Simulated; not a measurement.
# Layer-resolved density of states of N/Ta(110)

The density of states of N/Ta(110), projected onto the atoms of each layer (PBEsol, 6 × 6 k-points in the plane). Symbols along the top name the layers, the dashed line is the Fermi level. The brightest or darkest 1 % of values share one colour.

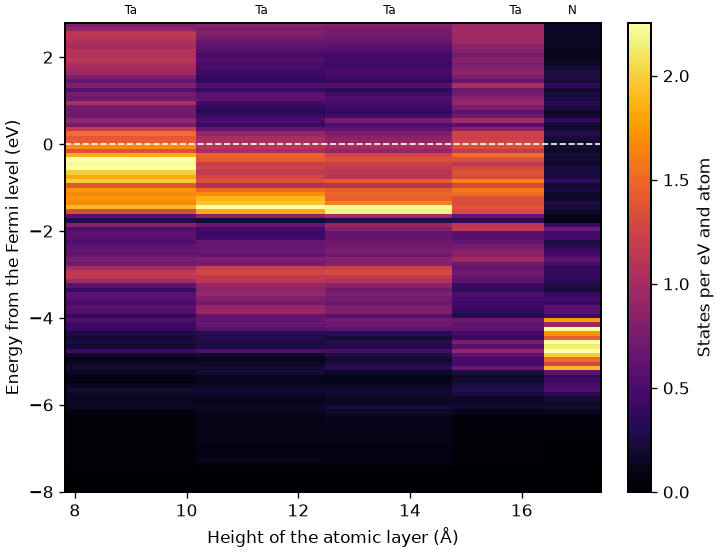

The filled N states in this window gather around −4.6 eV: 62 % of them lie within 0.75 eV of it. Within 1 eV of the Fermi level the Ta layer at 9.0 Å has the most states, 1.46 per eV and atom, and the N layer at 16.9 Å (one atom a cell, where full layers have four) the fewest, 0.23. There is one N atom to 31.0 Å² of surface. N sits on the upper face alone, in hollows; whether it would rather sit elsewhere isn't told here. The lower face is bare. Only some of the empty bands were computed, so the map stops below the last of them and may lack states near its top. Spin–orbit coupling is left out.

The run (relaxation of atoms and DOS, PBEsol, Ta16N, 17 atoms, k-mesh 6×6×1, cutoff 420 eV) took 7.6 min on 4 threads of Arm Neoverse V1, shared host.
